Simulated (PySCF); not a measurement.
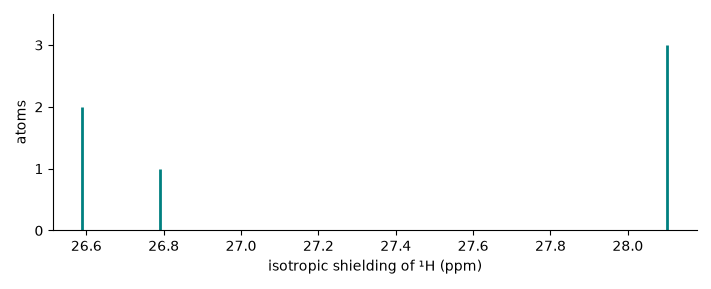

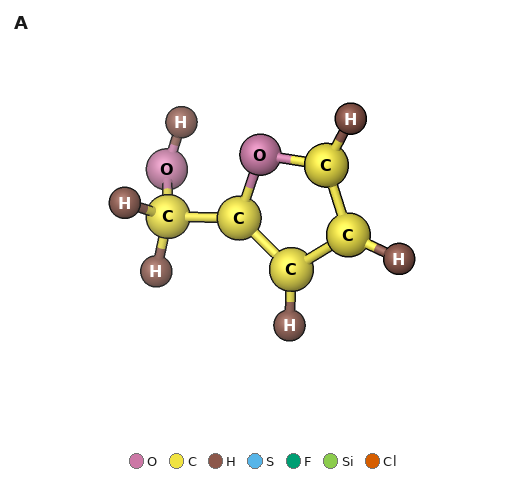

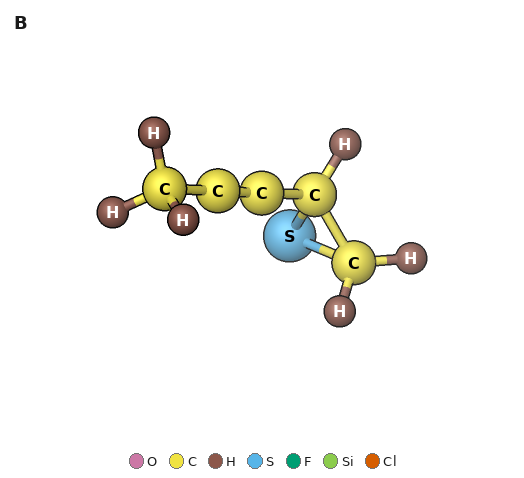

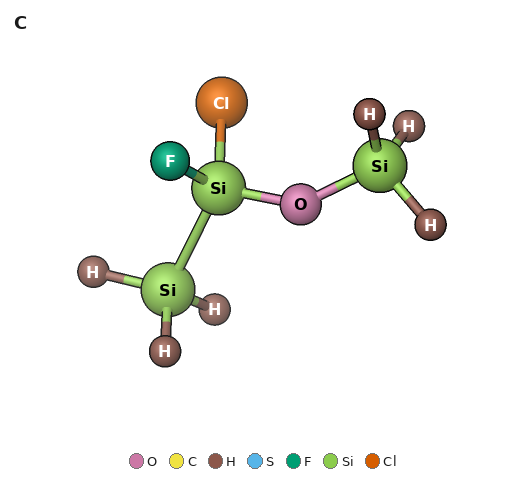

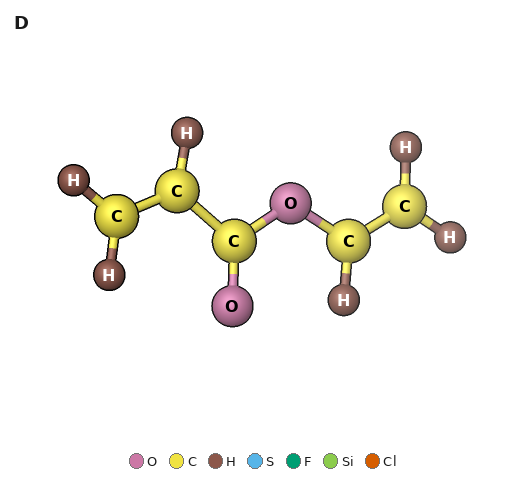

The sticks are computed shieldings of one of the molecules, for one fixed geometry (PBE0-D3(BJ)/def2-SVP) with near-equal lines merged to their mean. Low shielding means a high chemical shift. Method: GIAO BHandHLYP/pcSseg-1 NMR shielding, non-relativistic, gas phase (PySCF 2.14.0).

> Which molecule gives this pattern?

C, `F[Si@@]([SiH3])(Cl)O[SiH3]`. Its 6 H atoms give lines at 26.59 (2 atoms), 26.79, 28.10 (3 atoms) ppm.

Run times: 4 timed runs behind this (BHandHLYP/pcSseg-1 NMR shielding; inputs of 12 to 13 atoms) needed 9.6 to 14 s of wall time each, on one thread (processor not recorded).
